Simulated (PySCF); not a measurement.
C$_{6}$MoO$_{6}$ (SMILES [O+]#[C-]->[Mo](<-[C-]#[O+])(<-[C-]#[O+])(<-[C-]#[O+])(<-[C-]#[O+])<-[C-]#[O+])

```xyz
13

Mo    0.0035   -0.0040    0.0018
C    -0.0179   -0.0152    2.0545
O    -0.0327   -0.0209    3.1956
C     0.0210    0.0091   -2.0508
O     0.0292    0.0176   -3.1920
C     2.0564   -0.0008    0.0206
O     3.1977    0.0005    0.0309
C    -2.0489   -0.0088   -0.0194
O    -3.1901   -0.0126   -0.0330
C     0.0004    2.0486    0.0135
O    -0.0026    3.1898    0.0205
C     0.0065   -2.0571   -0.0079
O     0.0080   -3.1982   -0.0122
```

Geometry: PBE0-D3(BJ)/def2-SVP; core potentials replace the inner electrons of Mo.

Computed with B3LYP/def2-SVPD, SCF density, gas phase, scalar-relativistic core potentials on the heavy atoms (PySCF).

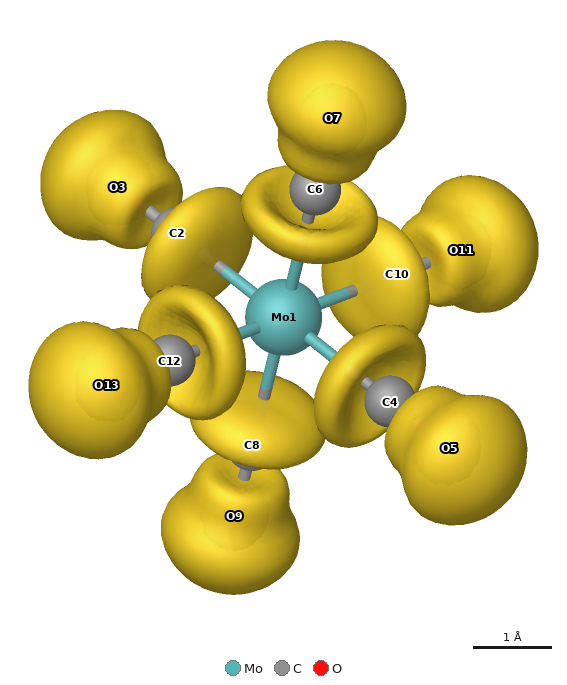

Figure 1. Isosurface of the electron localisation function at 0.75 (yellow), seen at a tilt. Core shells and regions of very low density are left out.

Question: Where are the electrons localised?

Answer: The surface consists of six lobes of the valence shell of C pointing towards Mo (polar bonds) and six regions on O in which the atom's valence shell and bonds are merged. Profiles from the grid: C–O (1.14 Å): the ELF peaks at about 0.85 between the atoms (a short, multiple covalent bond). C–Mo (2.05 Å): the ELF peaks at about 0.95 in the valence shell of C, 0.6 Å from its nucleus, and is about 0.15 at the midpoint.

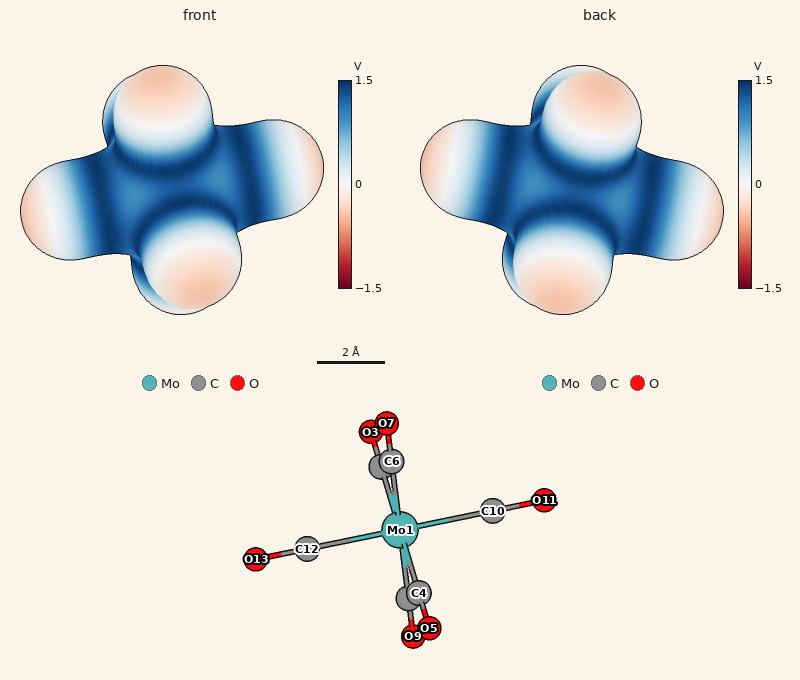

Figure 2. The molecular electrostatic potential painted on the density surface at 0.004 e/bohr³, seen from the front and from behind; the colour scale runs from red (negative) to blue (positive). The bare structure is drawn below in the same view.

Question: Describe the electrostatic potential map.

Answer: The most negative region (about −0.4 V) lies over the O atoms, the most positive (about +1.5 V) over the C atoms.

Question: How polar is the molecule by this calculation?

Answer: Its dipole moment is zero.

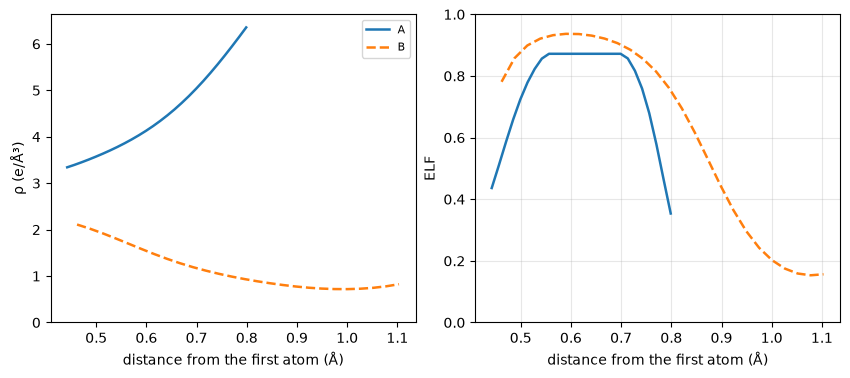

Figure 3. Electron density and ELF along straight lines between neighbouring atoms. The curves leave out the atomic cores.

Question: Which curve belongs to which contact (C–Mo and C–O)? The first atom named is at distance zero.

Answer: Curve A: C–O (1.14 Å): ρ at the midpoint is about 3.9 e/Å³; the ELF peaks at about 0.85 between the atoms: a multiple bond. Curve B: C–Mo (2.05 Å): ρ at the midpoint is about 0.73 e/Å³; the ELF peaks at about 0.95 in the valence shell of C, 0.6 Å from its nucleus, and is about 0.15 at the midpoint.

The TDDFT B3LYP/def2-SVPD run behind this (13 atoms in its input) took 3.5 min on one thread of AMD EPYC, with a peak memory of 1.5 GiB. The host was shared with other jobs.
